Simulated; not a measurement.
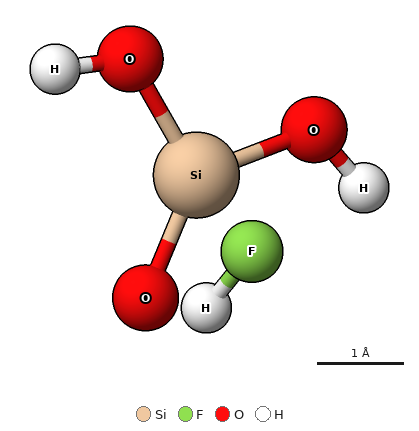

*The input geometry (ball-and-stick view, seen at a tilt).*

Bond lengths as drawn: F–H 1.00 Å, H–O 0.97 Å and O–Si 1.55 to 1.62 Å.

**Run report: SiH₃O₃F, molecular dynamics (part 1 of 4)**

SiH₃O₃F, computed with RKS B3LYP/def2-mTZVP.

It belongs to a series of runs on one base structure; here: dynamics from the highest image of the converged band.

Log:
```
Engine: dft, x86_64-unknown-linux-gnu
Functional definition: B3LYP
  parameter a0 = 0.2
  parameter ax = 0.72
  parameter ac = 0.81
  exchange = (1 - a0 - ax)*slater_x + ax*b88_x + a0*exact_x
  correlation = (1 - ac)*vwn_rpa_c + ac*lyp_c
954 factors; their error is unknown
mean field evaluation 1: about -16776.8914 eV, gradient 9.9e1 eV
mean field evaluation 2: about -16742.6236 eV, gradient 1.7e2 eV
mean field evaluation 4: about -16791.7008 eV, gradient 1.0e1 eV
mean field evaluation 8: about -16791.8550 eV, gradient 1.8e-1 eV
mean field evaluation 16: about -16791.9226 eV, gradient 6.0e-5 eV
mean field -16791.92256884 eV, -617.0917724310 hartree, gradient 6.0e-5 eV, S^2 0.000000; 0 other end points of the search recorded, 0 dependent functions left out
the calculation of the forces begins
reference -16791.92278959 eV, -617.0917805435 hartree; 25, 25 occupied and 97, 97 virtual orbitals, 954 factors
md step     0: t =     0.00 fs  T =   300.0 K  F+E_penalty+E_count = -16791.92256884 eV  E_kin = 0.232668 eV  conserved = -16791.68990084 eV  (29 SCF iters)
these checks for a lower state are left out or cut short: starts, cluster_reference, orbital_swaps, neighbouring_geometries, increment
954 factors; their error is unknown
mean field -16791.91844983 eV, -617.0916210600 hartree, gradient 2.6e-5 eV, S^2 0.000000; 0 other end points of the search recorded, 0 dependent functions left out
the calculation of the forces begins
reference -16791.91867079 eV, -617.0916291802 hartree; 25, 25 occupied and 97, 97 virtual orbitals, 954 factors
md step     1: t =     0.50 fs  T =   294.7 K  F+E_penalty+E_count = -16791.91844983 eV  E_kin = 0.228594 eV  conserved = -16791.68985562 eV  (31 SCF iters)
[... from here on the SCF iterations and repeated set-up lines of each step are left out, up to the last step ...]
md step     2: t =     1.00 fs  T =   280.7 K  F+E_penalty+E_count = -16791.90736935 eV  E_kin = 0.217701 eV  conserved = -16791.68966838 eV  (31 SCF iters)
md step     3: t =     1.50 fs  T =   261.7 K  F+E_penalty+E_count = -16791.89237772 eV  E_kin = 0.202962 eV  conserved = -16791.68941589 eV  (31 SCF iters)
md step     4: t =     2.00 fs  T =   242.8 K  F+E_penalty+E_count = -16791.87751992 eV  E_kin = 0.188327 eV  conserved = -16791.68919298 eV  (31 SCF iters)
md step     5: t =     2.50 fs  T =   228.6 K  F+E_penalty+E_count = -16791.86633978 eV  E_kin = 0.177260 eV  conserved = -16791.68907945 eV  (31 SCF iters)
md step     6: t =     3.00 fs  T =   221.1 K  F+E_penalty+E_count = -16791.86062388 eV  E_kin = 0.171510 eV  conserved = -16791.68911355 eV  (31 SCF iters)
md step     7: t =     3.50 fs  T =   219.9 K  F+E_penalty+E_count = -16791.85980608 eV  E_kin = 0.170528 eV  conserved = -16791.68927794 eV  (31 SCF iters)
md step     8: t =     4.00 fs  T =   221.5 K  F+E_penalty+E_count = -16791.86125148 eV  E_kin = 0.171749 eV  conserved = -16791.68950273 eV  (31 SCF iters)
md step     9: t =     4.50 fs  T =   221.4 K  F+E_penalty+E_count = -16791.86136389 eV  E_kin = 0.171676 eV  conserved = -16791.68968760 eV  (31 SCF iters)
md step    10: t =     5.00 fs  T =   215.9 K  F+E_penalty+E_count = -16791.85715920 eV  E_kin = 0.167419 eV  conserved = -16791.68974039 eV  (31 SCF iters)
md step    11: t =     5.50 fs  T =   203.8 K  F+E_penalty+E_count = -16791.84768559 eV  E_kin = 0.158060 eV  conserved = -16791.68962571 eV  (32 SCF iters)
md step    12: t =     6.00 fs  T =   187.2 K  F+E_penalty+E_count = -16791.83455338 eV  E_kin = 0.145156 eV  conserved = -16791.68939786 eV  (31 SCF iters)
md step    13: t =     6.50 fs  T =   170.1 K  F+E_penalty+E_count = -16791.82109682 eV  E_kin = 0.131913 eV  conserved = -16791.68918424 eV  (31 SCF iters)
md step    14: t =     7.00 fs  T =   156.5 K  F+E_penalty+E_count = -16791.81045956 eV  E_kin = 0.121354 eV  conserved = -16791.68910578 eV  (31 SCF iters)
md step    15: t =     7.50 fs  T =   147.8 K  F+E_penalty+E_count = -16791.80379623 eV  E_kin = 0.114608 eV  conserved = -16791.68918815 eV  (32 SCF iters)
md step    16: t =     8.00 fs  T =   142.5 K  F+E_penalty+E_count = -16791.79987919 eV  E_kin = 0.110532 eV  conserved = -16791.68934708 eV  (32 SCF iters)
md step    17: t =     8.50 fs  T =   137.8 K  F+E_penalty+E_count = -16791.79632772 eV  E_kin = 0.106866 eV  conserved = -16791.68946154 eV  (32 SCF iters)
md step    18: t =     9.00 fs  T =   131.5 K  F+E_penalty+E_count = -16791.79141019 eV  E_kin = 0.101949 eV  conserved = -16791.68946106 eV  (29 SCF iters)
md step    19: t =     9.50 fs  T =   123.5 K  F+E_penalty+E_count = -16791.78513262 eV  E_kin = 0.095776 eV  conserved = -16791.68935620 eV  (33 SCF iters)
md step    20: t =    10.00 fs  T =   115.9 K  F+E_penalty+E_count = -16791.77911555 eV  E_kin = 0.089904 eV  conserved = -16791.68921152 eV  (32 SCF iters)
md step    21: t =    10.50 fs  T =   111.6 K  F+E_penalty+E_count = -16791.77561848 eV  E_kin = 0.086517 eV  conserved = -16791.68910159 eV  (33 SCF iters)
md step    22: t =    11.00 fs  T =   112.6 K  F+E_penalty+E_count = -16791.77637507 eV  E_kin = 0.087296 eV  conserved = -16791.68907898 eV  (31 SCF iters)
md step    23: t =    11.50 fs  T =   119.4 K  F+E_penalty+E_count = -16791.78174969 eV  E_kin = 0.092589 eV  conserved = -16791.68916097 eV  (32 SCF iters)
md step    24: t =    12.00 fs  T =   130.4 K  F+E_penalty+E_count = -16791.79045517 eV  E_kin = 0.101128 eV  conserved = -16791.68932682 eV  (32 SCF iters)
md step    25: t =    12.50 fs  T =   142.3 K  F+E_penalty+E_count = -16791.79988602 eV  E_kin = 0.110364 eV  conserved = -16791.68952168 eV  (32 SCF iters)
md step    26: t =    13.00 fs  T =   151.3 K  F+E_penalty+E_count = -16791.80700128 eV  E_kin = 0.117333 eV  conserved = -16791.68966782 eV  (32 SCF iters)
md step    27: t =    13.50 fs  T =   154.5 K  F+E_penalty+E_count = -16791.80954813 eV  E_kin = 0.119856 eV  conserved = -16791.68969174 eV  (33 SCF iters)
md step    28: t =    14.00 fs  T =   151.7 K  F+E_penalty+E_count = -16791.80718447 eV  E_kin = 0.117619 eV  conserved = -16791.68956563 eV  (32 SCF iters)
md step    29: t =    14.50 fs  T =   145.1 K  F+E_penalty+E_count = -16791.80186300 eV  E_kin = 0.112521 eV  conserved = -16791.68934235 eV  (33 SCF iters)
md step    30: t =    15.00 fs  T =   139.1 K  F+E_penalty+E_count = -16791.79698986 eV  E_kin = 0.107846 eV  conserved = -16791.68914349 eV  (32 SCF iters)
md step    31: t =    15.50 fs  T =   137.3 K  F+E_penalty+E_count = -16791.79558515 eV  E_kin = 0.106500 eV  conserved = -16791.68908535 eV  (31 SCF iters)
md step    32: t =    16.00 fs  T =   141.0 K  F+E_penalty+E_count = -16791.79855425 eV  E_kin = 0.109360 eV  conserved = -16791.68919428 eV  (32 SCF iters)
md step    33: t =    16.50 fs  T =   148.2 K  F+E_penalty+E_count = -16791.80429571 eV  E_kin = 0.114905 eV  conserved = -16791.68939083 eV  (31 SCF iters)
md step    34: t =    17.00 fs  T =   155.1 K  F+E_penalty+E_count = -16791.80987137 eV  E_kin = 0.120314 eV  conserved = -16791.68955702 eV  (31 SCF iters)
md step    35: t =    17.50 fs  T =   158.8 K  F+E_penalty+E_count = -16791.81277475 eV  E_kin = 0.123158 eV  conserved = -16791.68961693 eV  (32 SCF iters)
md step    36: t =    18.00 fs  T =   158.0 K  F+E_penalty+E_count = -16791.81210459 eV  E_kin = 0.122538 eV  conserved = -16791.68956708 eV  (33 SCF iters)
md step    37: t =    18.50 fs  T =   153.7 K  F+E_penalty+E_count = -16791.80865275 eV  E_kin = 0.119197 eV  conserved = -16791.68945535 eV  (28 SCF iters)
md step    38: t =    19.00 fs  T =   148.1 K  F+E_penalty+E_count = -16791.80418332 eV  E_kin = 0.114840 eV  conserved = -16791.68934365 eV  (31 SCF iters)
md step    39: t =    19.50 fs  T =   143.4 K  F+E_penalty+E_count = -16791.80046003 eV  E_kin = 0.111179 eV  conserved = -16791.68928117 eV  (32 SCF iters)
md step    40: t =    20.00 fs  T =   140.8 K  F+E_penalty+E_count = -16791.79845838 eV  E_kin = 0.109167 eV  conserved = -16791.68929151 eV  (32 SCF iters)
md step    41: t =    20.50 fs  T =   140.0 K  F+E_penalty+E_count = -16791.79798346 eV  E_kin = 0.108614 eV  conserved = -16791.68936956 eV  (32 SCF iters)
md step    42: t =    21.00 fs  T =   139.6 K  F+E_penalty+E_count = -16791.79776004 eV  E_kin = 0.108278 eV  conserved = -16791.68948222 eV  (32 SCF iters)
md step    43: t =    21.50 fs  T =   137.2 K  F+E_penalty+E_count = -16791.79597427 eV  E_kin = 0.106399 eV  conserved = -16791.68957519 eV  (32 SCF iters)
md step    44: t =    22.00 fs  T =   130.9 K  F+E_penalty+E_count = -16791.79114404 eV  E_kin = 0.101554 eV  conserved = -16791.68958980 eV  (32 SCF iters)
md step    45: t =    22.50 fs  T =   120.6 K  F+E_penalty+E_count = -16791.78303111 eV  E_kin = 0.093538 eV  conserved = -16791.68949295 eV  (32 SCF iters)
md step    46: t =    23.00 fs  T =   108.1 K  F+E_penalty+E_count = -16791.77312664 eV  E_kin = 0.083818 eV  conserved = -16791.68930848 eV  (32 SCF iters)
md step    47: t =    23.50 fs  T =    96.9 K  F+E_penalty+E_count = -16791.76425347 eV  E_kin = 0.075131 eV  conserved = -16791.68912200 eV  (34 SCF iters)
md step    48: t =    24.00 fs  T =    90.5 K  F+E_penalty+E_count = -16791.75925054 eV  E_kin = 0.070214 eV  conserved = -16791.68903663 eV  (33 SCF iters)
md step    49: t =    24.50 fs  T =    90.7 K  F+E_penalty+E_count = -16791.75941785 eV  E_kin = 0.070316 eV  conserved = -16791.68910168 eV  (33 SCF iters)
md step    50: t =    25.00 fs  T =    96.1 K  F+E_penalty+E_count = -16791.76377376 eV  E_kin = 0.074499 eV  conserved = -16791.68927466 eV  (33 SCF iters)
md step    51: t =    25.50 fs  T =   103.4 K  F+E_penalty+E_count = -16791.76967760 eV  E_kin = 0.080224 eV  conserved = -16791.68945395 eV  (32 SCF iters)
md step    52: t =    26.00 fs  T =   109.3 K  F+E_penalty+E_count = -16791.77435017 eV  E_kin = 0.084800 eV  conserved = -16791.68954987 eV  (32 SCF iters)
md step    53: t =    26.50 fs  T =   111.8 K  F+E_penalty+E_count = -16791.77625494 eV  E_kin = 0.086723 eV  conserved = -16791.68953147 eV  (33 SCF iters)
md step    54: t =    27.00 fs  T =   111.1 K  F+E_penalty+E_count = -16791.77561400 eV  E_kin = 0.086188 eV  conserved = -16791.68942592 eV  (33 SCF iters)
md step    55: t =    27.50 fs  T =   109.3 K  F+E_penalty+E_count = -16791.77402871 eV  E_kin = 0.084740 eV  conserved = -16791.68928894 eV  (29 SCF iters)
md step    56: t =    28.00 fs  T =   108.9 K  F+E_penalty+E_count = -16791.77362680 eV  E_kin = 0.084451 eV  conserved = -16791.68917546 eV  (33 SCF iters)
md step    57: t =    28.50 fs  T =   112.3 K  F+E_penalty+E_count = -16791.77619397 eV  E_kin = 0.087072 eV  conserved = -16791.68912221 eV  (33 SCF iters)
md step    58: t =    29.00 fs  T =   120.5 K  F+E_penalty+E_count = -16791.78257759 eV  E_kin = 0.093436 eV  conserved = -16791.68914187 eV  (33 SCF iters)
md step    59: t =    29.50 fs  T =   133.1 K  F+E_penalty+E_count = -16791.79247852 eV  E_kin = 0.103257 eV  conserved = -16791.68922186 eV  (32 SCF iters)
md step    60: t =    30.00 fs  T =   148.7 K  F+E_penalty+E_count = -16791.80465482 eV  E_kin = 0.115329 eV  conserved = -16791.68932609 eV  (33 SCF iters)
md step    61: t =    30.50 fs  T =   165.2 K  F+E_penalty+E_count = -16791.81750138 eV  E_kin = 0.128099 eV  conserved = -16791.68940197 eV  (32 SCF iters)
md step    62: t =    31.00 fs  T =   181.1 K  F+E_penalty+E_count = -16791.82987234 eV  E_kin = 0.140474 eV  conserved = -16791.68939882 eV  (31 SCF iters)
md step    63: t =    31.50 fs  T =   196.7 K  F+E_penalty+E_count = -16791.84184261 eV  E_kin = 0.152545 eV  conserved = -16791.68929746 eV  (31 SCF iters)
md step    64: t =    32.00 fs  T =   213.8 K  F+E_penalty+E_count = -16791.85495888 eV  E_kin = 0.165823 eV  conserved = -16791.68913538 eV  (31 SCF iters)
md step    65: t =    32.50 fs  T =   235.5 K  F+E_penalty+E_count = -16791.87163523 eV  E_kin = 0.182637 eV  conserved = -16791.68899782 eV  (31 SCF iters)
md step    66: t =    33.00 fs  T =   264.2 K  F+E_penalty+E_count = -16791.89386695 eV  E_kin = 0.204904 eV  conserved = -16791.68896337 eV  (31 SCF iters)
md step    67: t =    33.50 fs  T =   300.5 K  F+E_penalty+E_count = -16791.92208346 eV  E_kin = 0.233045 eV  conserved = -16791.68903846 eV  (32 SCF iters)
md step    68: t =    34.00 fs  T =   342.9 K  F+E_penalty+E_count = -16791.95507701 eV  E_kin = 0.265932 eV  conserved = -16791.68914460 eV  (30 SCF iters)
md step    69: t =    34.50 fs  T =   389.4 K  F+E_penalty+E_count = -16791.99119489 eV  E_kin = 0.302024 eV  conserved = -16791.68917057 eV  (31 SCF iters)
md step    70: t =    35.00 fs  T =   439.7 K  F+E_penalty+E_count = -16792.03002773 eV  E_kin = 0.340984 eV  conserved = -16791.68904380 eV  (30 SCF iters)
md step    71: t =    35.50 fs  T =   496.1 K  F+E_penalty+E_count = -16792.07354250 eV  E_kin = 0.384776 eV  conserved = -16791.68876608 eV  (31 SCF iters)
md step    72: t =    36.00 fs  T =   564.4 K  F+E_penalty+E_count = -16792.12610888 eV  E_kin = 0.437701 eV  conserved = -16791.68840779 eV  (30 SCF iters)
md step    73: t =    36.50 fs  T =   651.6 K  F+E_penalty+E_count = -16792.19348198 eV  E_kin = 0.505390 eV  conserved = -16791.68809170 eV  (30 SCF iters)
md step    74: t =    37.00 fs  T =   764.6 K  F+E_penalty+E_count = -16792.28098941 eV  E_kin = 0.592992 eV  conserved = -16791.68799697 eV  (29 SCF iters)
md step    75: t =    37.50 fs  T =   905.8 K  F+E_penalty+E_count = -16792.39092393 eV  E_kin = 0.702541 eV  conserved = -16791.68838306 eV  (30 SCF iters)
md step    76: t =    38.00 fs  T =  1069.3 K  F+E_penalty+E_count = -16792.51889850 eV  E_kin = 0.829313 eV  conserved = -16791.68958524 eV  (31 SCF iters)
md step    77: t =    38.50 fs  T =  1234.7 K  F+E_penalty+E_count = -16792.64941928 eV  E_kin = 0.957563 eV  conserved = -16791.69185589 eV  (30 SCF iters)
md step    78: t =    39.00 fs  T =  1364.9 K  F+E_penalty+E_count = -16792.75335741 eV  E_kin = 1.058540 eV  conserved = -16791.69481780 eV  (30 SCF iters)
md step    79: t =    39.50 fs  T =  1416.8 K  F+E_penalty+E_count = -16792.79535805 eV  E_kin = 1.098786 eV  conserved = -16791.69657208 eV  (31 SCF iters)
md step    80: t =    40.00 fs  T =  1377.6 K  F+E_penalty+E_count = -16792.76236199 eV  E_kin = 1.068416 eV  conserved = -16791.69394572 eV  (30 SCF iters)
md step    81: t =    40.50 fs  T =  1311.9 K  F+E_penalty+E_count = -16792.70438759 eV  E_kin = 1.017486 eV  conserved = -16791.68690119 eV  (30 SCF iters)
md step    82: t =    41.00 fs  T =  1343.8 K  F+E_penalty+E_count = -16792.72523460 eV  E_kin = 1.042220 eV  conserved = -16791.68301447 eV  (29 SCF iters)
md step    83: t =    41.50 fs  T =  1533.3 K  F+E_penalty+E_count = -16792.87738924 eV  E_kin = 1.189184 eV  conserved = -16791.68820541 eV  (30 SCF iters)
md step    84: t =    42.00 fs  T =  1794.4 K  F+E_penalty+E_count = -16793.08780239 eV  E_kin = 1.391668 eV  conserved = -16791.69613401 eV  (30 SCF iters)
md step    85: t =    42.50 fs  T =  1987.1 K  F+E_penalty+E_count = -16793.24025139 eV  E_kin = 1.541128 eV  conserved = -16791.69912382 eV  (31 SCF iters)
md step    86: t =    43.00 fs  T =  2044.2 K  F+E_penalty+E_count = -16793.28266465 eV  E_kin = 1.585410 eV  conserved = -16791.69725513 eV  (31 SCF iters)
md step    87: t =    43.50 fs  T =  1987.3 K  F+E_penalty+E_count = -16793.23501814 eV  E_kin = 1.541262 eV  conserved = -16791.69375566 eV  (31 SCF iters)
md step    88: t =    44.00 fs  T =  1876.9 K  F+E_penalty+E_count = -16793.14634056 eV  E_kin = 1.455686 eV  conserved = -16791.69065418 eV  (31 SCF iters)
md step    89: t =    44.50 fs  T =  1772.6 K  F+E_penalty+E_count = -16793.06329026 eV  E_kin = 1.374771 eV  conserved = -16791.68851916 eV  (30 SCF iters)
md step    90: t =    45.00 fs  T =  1717.6 K  F+E_penalty+E_count = -16793.01942110 eV  E_kin = 1.332127 eV  conserved = -16791.68729368 eV  (30 SCF iters)
md step    91: t =    45.50 fs  T =  1737.9 K  F+E_penalty+E_count = -16793.03462553 eV  E_kin = 1.347808 eV  conserved = -16791.68681791 eV  (31 SCF iters)
md step    92: t =    46.00 fs  T =  1843.6 K  F+E_penalty+E_count = -16793.11685998 eV  E_kin = 1.429836 eV  conserved = -16791.68702447 eV  (32 SCF iters)
md step    93: t =    46.50 fs  T =  2030.6 K  F+E_penalty+E_count = -16793.26289177 eV  E_kin = 1.574889 eV  conserved = -16791.68800306 eV  (31 SCF iters)
md step    94: t =    47.00 fs  T =  2278.4 K  F+E_penalty+E_count = -16793.45700476 eV  E_kin = 1.766998 eV  conserved = -16791.69000679 eV  (29 SCF iters)
md step    95: t =    47.50 fs  T =  2545.7 K  F+E_penalty+E_count = -16793.66771550 eV  E_kin = 1.974373 eV  conserved = -16791.69334273 eV  (31 SCF iters)
md step    96: t =    48.00 fs  T =  2768.1 K  F+E_penalty+E_count = -16793.84471439 eV  E_kin = 2.146840 eV  conserved = -16791.69787401 eV  (31 SCF iters)
md step    97: t =    48.50 fs  T =  2865.6 K  F+E_penalty+E_count = -16793.92425594 eV  E_kin = 2.222467 eV  conserved = -16791.70178908 eV  (30 SCF iters)
md step    98: t =    49.00 fs  T =  2785.1 K  F+E_penalty+E_count = -16793.86052395 eV  E_kin = 2.159997 eV  conserved = -16791.70052660 eV  (31 SCF iters)
md step    99: t =    49.50 fs  T =  2579.5 K  F+E_penalty+E_count = -16793.69131180 eV  E_kin = 2.000525 eV  conserved = -16791.69078669 eV  (30 SCF iters)
md step   100: t =    50.00 fs  T =  2435.6 K  F+E_penalty+E_count = -16793.57002667 eV  E_kin = 1.888951 eV  conserved = -16791.68107575 eV  (28 SCF iters)
md step   101: t =    50.50 fs  T =  2514.4 K  F+E_penalty+E_count = -16793.63515227 eV  E_kin = 1.950094 eV  conserved = -16791.68505804 eV  (28 SCF iters)
md step   102: t =    51.00 fs  T =  2752.4 K  F+E_penalty+E_count = -16793.83150385 eV  E_kin = 2.134623 eV  conserved = -16791.69688104 eV  (29 SCF iters)
md step   103: t =    51.50 fs  T =  2942.3 K  F+E_penalty+E_count = -16793.98449671 eV  E_kin = 2.281967 eV  conserved = -16791.70252968 eV  (30 SCF iters)
md step   104: t =    52.00 fs  T =  2956.6 K  F+E_penalty+E_count = -16793.99364438 eV  E_kin = 2.293021 eV  conserved = -16791.70062375 eV  (29 SCF iters)
md step   105: t =    52.50 fs  T =  2803.6 K  F+E_penalty+E_count = -16793.87053079 eV  E_kin = 2.174366 eV  conserved = -16791.69616452 eV  (29 SCF iters)
md step   106: t =    53.00 fs  T =  2555.7 K  F+E_penalty+E_count = -16793.67435073 eV  E_kin = 1.982065 eV  conserved = -16791.69228560 eV  (30 SCF iters)
md step   107: t =    53.50 fs  T =  2285.9 K  F+E_penalty+E_count = -16793.46252843 eV  E_kin = 1.772816 eV  conserved = -16791.68971230 eV  (30 SCF iters)
md step   108: t =    54.00 fs  T =  2046.7 K  F+E_penalty+E_count = -16793.27556899 eV  E_kin = 1.587342 eV  conserved = -16791.68822666 eV  (30 SCF iters)
md step   109: t =    54.50 fs  T =  1870.1 K  F+E_penalty+E_count = -16793.13786717 eV  E_kin = 1.450352 eV  conserved = -16791.68751515 eV  (31 SCF iters)
md step   110: t =    55.00 fs  T =  1771.6 K  F+E_penalty+E_count = -16793.06141273 eV  E_kin = 1.373975 eV  conserved = -16791.68743764 eV  (30 SCF iters)
md step   111: t =    55.50 fs  T =  1753.0 K  F+E_penalty+E_count = -16793.04760918 eV  E_kin = 1.359528 eV  conserved = -16791.68808108 eV  (31 SCF iters)
md step   112: t =    56.00 fs  T =  1800.5 K  F+E_penalty+E_count = -16793.08611838 eV  E_kin = 1.396384 eV  conserved = -16791.68973461 eV  (29 SCF iters)
md step   113: t =    56.50 fs  T =  1880.6 K  F+E_penalty+E_count = -16793.15125660 eV  E_kin = 1.458540 eV  conserved = -16791.69271620 eV  (29 SCF iters)
md step   114: t =    57.00 fs  T =  1937.2 K  F+E_penalty+E_count = -16793.19914218 eV  E_kin = 1.502383 eV  conserved = -16791.69675894 eV  (29 SCF iters)
md step   115: t =    57.50 fs  T =  1902.8 K  F+E_penalty+E_count = -16793.17544797 eV  E_kin = 1.475747 eV  conserved = -16791.69970127 eV  (30 SCF iters)
```

Run time: the B3LYP/def2-mTZVP dynamics run behind this (8 atoms in its input) took 3.1 min of wall time on 2 threads of AMD EPYC 9B45 (Zen 5), with a peak memory of 0.31 GiB. Command: `dft run input.yaml --threads 2 --pin off --max-ram 3072MiB --backend cpu --events-out ev --progress --plain --runs-dir out`. The host was shared, and the program was a development build.
